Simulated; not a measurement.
Run report: Si, single-point calculation

System: Si (I4₁/a, 8 atoms in the cell).
Method: DFT, PBE, plane waves, PAW, no spin polarisation.

The structure was made by a generator, so it may or may not be a known phase. Some settings of this run were made unusual or wrong on purpose.

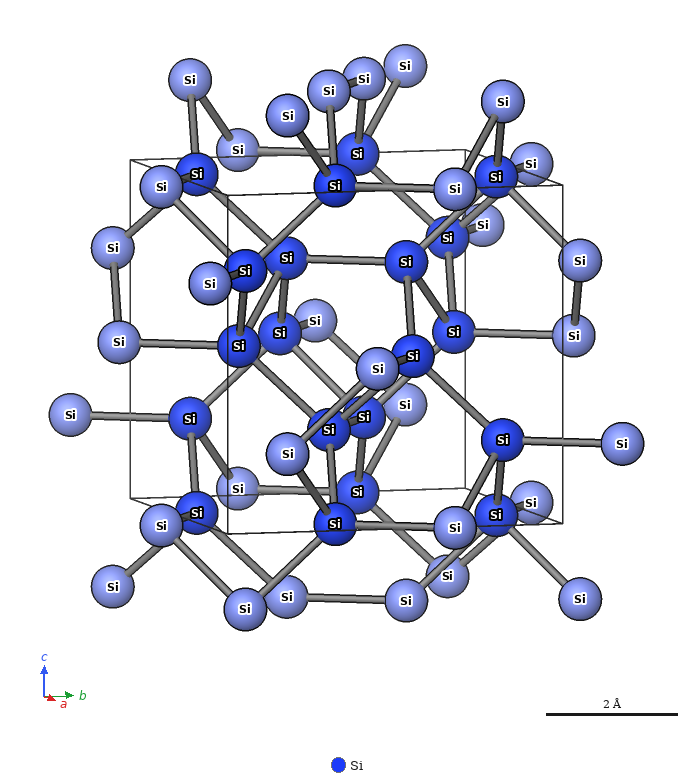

Fig. 1: The structure as given in the input (ball-and-stick view of the cell 2 times as large as that of the calculation, set on its symmetry axes, seen at an oblique angle; neighbours outside the cell are drawn fainter). Near neighbours in the crystal (not all of them lie inside the picture): Si has 4 Si at 1.90 to 1.91 Å.

**Input file**
```yaml
crystal:
  lattice:
    - [-2.67163641, 2.67163641, 2.60876422]
    - [2.67163641, -2.67163641, 2.60876422]
    - [2.67163641, 2.67163641, -2.60876422]
  atoms:
    - { symbol: Si, position: [0.3919924779, 0.337811539, 0.2469273637] }
    - { symbol: Si, position: [0.0908841754, 0.1450651142, 0.7530726363] }
    - { symbol: Si, position: [0.087811539, 0.3408841754, 0.4458190612] }
    - { symbol: Si, position: [0.8950651142, 0.6419924779, 0.5541809388] }
    - { symbol: Si, position: [0.3580075221, 0.912188461, 0.2530726363] }
    - { symbol: Si, position: [0.6591158246, 0.1049348858, 0.7469273637] }
    - { symbol: Si, position: [0.662188461, 0.9091158246, 0.0541809388] }
    - { symbol: Si, position: [0.8549348858, 0.6080075221, 0.9458190612] }
basis:
  ecutwfc: 420
kpoints:
  mp_grid: { grid: [8, 8, 8] }
hamiltonian:
  xc: pbe
scf:
  occupations: { method: gaussian, width: 0.1 }
  max_iter: 60
output:
  forces: true
  eigenvalues: true
  stress: true
```

Machine: 1 thread of Intel Xeon @ 2.50GHz (Skylake/Cascade Lake), 189 GiB of memory available, shared host.

Launched with:
```bash
dft run input.yaml --threads 1 --pin off --max-ram 2560MiB --backend cpu --events-out ev --progress --plain --runs-dir out
```

**The program's output**
```
Engine: dft, x86_64-unknown-linux-gnu
Pseudopotentials: kind: paw
Pseudopotential: Si, paw, valence charge 4, recommended cutoff 420 eV (normal), Si.paw
Functional definition: PBE
  parameter kappa = 0.804
  parameter beta = 0.06672455060314922
  exchange = pbe_x(kappa = kappa, mu = beta*pi^2/3)
  correlation = pbe_c(beta = beta)
Crystal: 8 atoms, lattice volume = 74.482 Å³
Basis set: ecut = 420 eV, 1465 PW (Γ), exchange–correlation on 64×64×64 points (8 copies of the dense FFT grid, shifted against one another)
Bands: 24, of which v1, the nominal top of the filled ones, is band 16 counted from 1 (15 counted from 0)
Symmetry: 8 space group operations
Space group: I41/a (ITA 88), of the structure as read, at distance tolerance 4.2e-5 Å
k-points: 78 of 512
Non-local potential: Si, projectors of the file, l = 0: 2, l = 1: 2, l = 2: 2
PAW form: soft (Blöchl's): semilocal exchange-correlation on the pseudo side does not see the compensation charge
PAW one-centre angular grid: Si, 110 points (default); XC on 64 Gauss nodes
Initial density: superposition of atomic densities (neutral atoms: chi_scale 0, normalization atom), corrected by the library's trained network
Initial wavefunctions: pseudopotential atomic-orbital guess
Functional: x = pbe(κ = 0.804, μ = 0.2195149727645171), c = pbe(β = 0.06672455060314922)
SCF iter   1: F=—  HF=-5053.403386 eV  |F-HF|=—  |Δ(HF+E_count)|=         —  Δρ=1.32e-2  dr2=9.37e-2  ethr=1.77e-3  ⟨swp⟩=7.1  Hψ=11566  notcnv=0  defer=3
preconditioner: auto → Kerker (q_TF=auto, 2.370 Å⁻¹)  [metal: Δε(μ)=0.040 eV  Ē_g=10.494 eV  σ=0.100 eV  W_gap=0.22  n_scr=16 (ndim 8)  ℏωp=24.3 eV  f_vac=0.000  D(μ)=1.46/eV (n_scr^D=12)]
SCF iter   2: F=—  HF=-5053.374241 eV  |F-HF|=—  |Δ(HF+E_count)|=   2.91e-2  Δρ=7.33e-3  dr2=2.82e-2  ethr=2.93e-4  ⟨swp⟩=1.0  Hψ=2496  notcnv=0  defer=4
SCF iter   3: F=—  HF=-5053.363515 eV  |F-HF|=—  |Δ(HF+E_count)|=   1.07e-2  Δρ=4.99e-4  dr2=1.69e-4  ethr=8.81e-5  ⟨swp⟩=2.4  Hψ=3002  notcnv=0  defer=4
SCF iter   4: F=—  HF=-5053.363468 eV  |F-HF|=—  |Δ(HF+E_count)|=   4.76e-5  Δρ=1.01e-4  dr2=4.42e-6  ethr=5.30e-7  ⟨swp⟩=2.8  Hψ=3084  notcnv=0  defer=4
SCF iter   5: F=—  HF=-5053.363447 eV  |F-HF|=—  |Δ(HF+E_count)|=   2.10e-5  Δρ=1.74e-5  dr2=1.47e-7  ethr=1.38e-8  ⟨swp⟩=1.2  Hψ=1797  notcnv=0  defer=4
SCF iter   6: F=-5053.363447 eV  HF=-5053.363447 eV  |F-HF|=5.70e-10  |Δ(HF+E_count)|=   3.72e-9  Δρ=1.86e-6  dr2=1.94e-9  ethr=3.13e-10  ⟨swp⟩=8.9  Hψ=9167  notcnv=0
SCF 1 converged in 6 iterations: F = -5053.363447 eV  dr2 = 1.94e-9
  greatest PAW one-centre occupation: 0.774 electrons in one spin orbital (limit 2), on the Si atom at site 7 (counted from 0), in its partial waves of l = 0
```

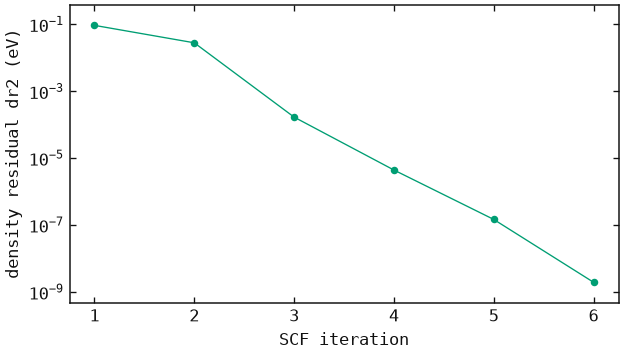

Fig. 2: Convergence of the self-consistent field: density residual dr2 against the SCF iteration. The residual falls at every step.

```
SCF converged after 6 iterations
Free energy (F): -5053.363447 eV
Harris-Foulkes:  -5053.363447 eV  (|F-HF|=5.70e-10)
Internal energy: -5053.356070 eV  (E = F + TS)
E sigma→0 (E₀):  -5053.359758 eV
Entropy (-TS):   -0.007377 eV (-0.922 meV/atom)
Fermi energy:    17.093378 eV
--- Per-component energies (eV) ---
  E_band       = 313.020316
  E_kinetic    = 452.706590
  E_local      = 20.138132  (includes V_loc(G=0)·N_el)
  E_nonlocal   = 269.909963
  E_hartree    = 20.923453
  E_xc         = -496.486903
  E_vxc        = -444.152468  (∫ρ·V_xc dr)
  E_paw        = -4113.035994  (= ΣΔE_a)
  E_vpaw       = -27.429068  (= ΣTr[D̂ρ^β])
  E_aug_tail   = 0.000056  (compensation charges beyond the density's cutoff)
  E_ewald      = -1207.511366
  E_smearing   = -0.007377  (= −TS)
  E_closure    = -0.000000  (closes the sum)
  Σ components = -5053.363447   (vs F -5053.363447, Δ=0.00e0)
--- Forces (eV/Å), atoms counted from 1 ---
  atom   1  Si     1.75519594    -2.52074341     5.76982472
  atom   2  Si    -1.75519594     2.52074341     5.76982472
  atom   3  Si     2.52074341     1.75519594     5.76982472
  atom   4  Si    -2.52074341    -1.75519594     5.76982472
  atom   5  Si    -1.75519594     2.52074341    -5.76982472
  atom   6  Si     1.75519594    -2.52074341    -5.76982472
  atom   7  Si    -2.52074341    -1.75519594    -5.76982472
  atom   8  Si     2.52074341     1.75519594    -5.76982472
  max |Σ_I F_I| component: 8.88e-16 eV/Å
--- Stress (GPa, compression-positive) ---
      244.430711       0.000003      -0.000000
       -0.000003     244.430711       0.000000
       -0.000000       0.000000     248.847379
  P = ⅓ Tr σ = 245.9029 GPa (2459.029 kbar)
--- Band table (eV; the first three rows and the last of 78) ---
  k-point 0: bands = ["-1.5201", "6.9225", "7.2252", "7.2252", "8.1657", "8.3073", "8.4144", "8.4144", "8.5887", "9.0410", "9.8852", "9.9085", "9.9085", "15.8736", "16.1324", "17.0139", "18.7453", "18.7453", "19.6519", "23.5544", "23.5544", "23.5726", "23.7286", "24.5544"]
  k-point 1: bands = ["-1.3666", "5.4530", "6.9241", "7.3486", "7.5588", "7.6880", "8.4833", "8.7333", "9.5833", "9.6227", "10.0355", "10.4828", "11.6511", "14.9139", "15.1105", "17.0079", "19.7213", "19.7492", "19.9243", "22.0052", "22.7704", "23.1015", "23.2001", "23.7211"]
  k-point 2: bands = ["-0.9079", "3.7570", "6.4269", "6.6095", "6.9950", "7.0501", "8.9062", "9.0115", "11.0698", "11.1042", "11.4738", "11.7779", "13.4453", "13.5552", "13.8534", "17.0320", "19.6655", "19.9240", "20.5906", "20.6589", "21.1315", "21.4863", "22.1115", "23.1121"]
  k-point 77: bands = ["2.5196", "2.5196", "3.5064", "3.5064", "4.8507", "4.8507", "12.7414", "12.7414", "12.8334", "12.8334", "12.9434", "12.9434", "13.2938", "13.2938", "18.5279", "18.5279", "20.5207", "20.5207", "20.6697", "20.6697", "21.2911", "21.2911", "21.8184", "21.8184"]
```

**What the run reported**

```tsv
quantity	value
outcome	converged
space group (tolerance 0.01 Å)	I4₁/a (88)
electrons treated	32
free energy	−5053.3634 eV
Fermi energy	17.093 eV
gap on the k-point mesh	none (metallic)
pressure	245.90 GPa
largest force (length of the vector)	6.536 eV/Å
wall time	18 s
peak memory	0.4 GiB
```

**What went wrong**

This input holds a deliberate fault: a lattice far too small (`crystal.lattice`). The atoms are squeezed together and the pressure is enormous. The run converged all the same; its numbers are those of the faulty input and shouldn't be used.
